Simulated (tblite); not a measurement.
Frequency calculation, with input and output: C3H5BF2Si

C3H5BF2Si, SMILES CC#C[SiH2]B(F)F, computed with GFN2-xTB harmonic vibrations, gas phase (tblite 0.8.0).

It belongs to a series of runs on one base structure; here: H on Si replaced by propynyl.

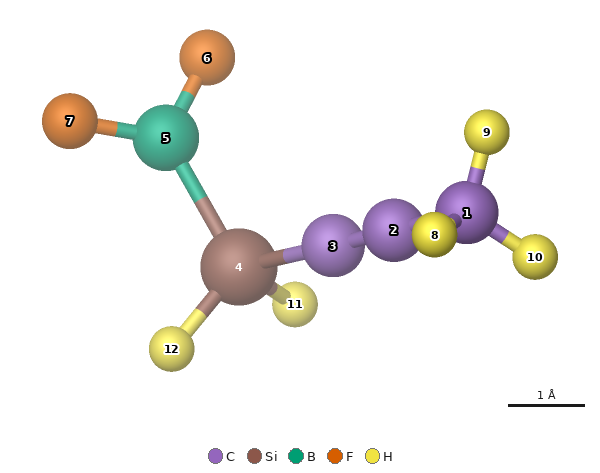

Fig. 1: The input geometry (ball-and-stick view, seen at a tilt; atoms are numbered from 1 in the order of the input).

**Input file**
```
{"job": {"kind": "ir", "xc": "GFN2-xTB", "basis": "xTB"}, "charge": 0, "multiplicity": 1}
C      2.778305     0.375268     0.074754
C      1.400392    -0.051886     0.156180
C      0.251636    -0.413655     0.226036
Si    -1.516951    -0.937859     0.336984
B     -2.676945     0.639308     0.002654
F     -2.809521     1.229024    -1.173383
F     -3.406212     1.237666     0.929848
H      3.157116     0.596472     1.072440
H      2.855148     1.271437    -0.540822
H      3.386690    -0.413012    -0.367888
H     -1.710198    -2.011796    -0.651851
H     -1.708261    -1.521651     1.673739
```

The first line tells a small driver script what to run in tblite; the rest is the geometry in Å.

Hardware: 1 CPU thread, shared host.

Launch command:
```bash
OMP_NUM_THREADS=1 python <driver script> task.json out
```

**The program's output**
```
mode    cm-1     km/mol
  1       7.6      0.02
  2      20.7      0.00
  3      50.9      0.74
  4     143.2      3.73
  5     176.2      6.65
  6     192.0      7.97
  7     314.9      0.37
  8     316.3      3.22
  9     350.2     32.59
 10     406.5     63.91
 11     473.6     82.28
 12     548.4     13.80
 13     580.5      5.68
 14     583.7      2.78
 15     701.6    330.47
 16     800.4    234.75
 17    1013.6      5.78
 18    1015.3      5.41
 19    1106.0      1.01
 20    1208.9    306.12
 21    1224.4    219.21
 22    1381.1      3.37
 23    1446.6      7.29
 24    1447.4      7.56
 25    2190.8    434.49
 26    2210.5    280.87
 27    2316.3    213.00
 28    3003.5     16.70
 29    3004.9     15.91
 30    3010.9     19.29
```

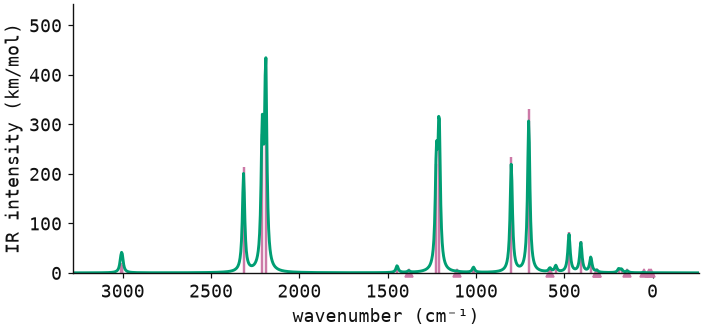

Fig. 2: Harmonic infrared spectrum, unscaled: sticks (degenerate modes added up, dark ones marked on the axis) with a Lorentzian envelope of 16 cm⁻¹ full width, scaled to the tallest stick. 30 modes from 8 to 3011 cm⁻¹, none imaginary. The strongest line is at 2191 cm⁻¹ (434 km/mol).

**Results in brief**

```csv
quantity,value
outcome,converged
total energy,−582.8650 eV
zero-point energy,44.6700 kcal/mol
peak memory,0.18 GiB
```

Cost: the GFN2-xTB harmonic vibrations run behind this (12 atoms in its input) took 0.29 s of wall time on one thread of Arm Neoverse V1. The machine was shared with other jobs, which can slow a run.
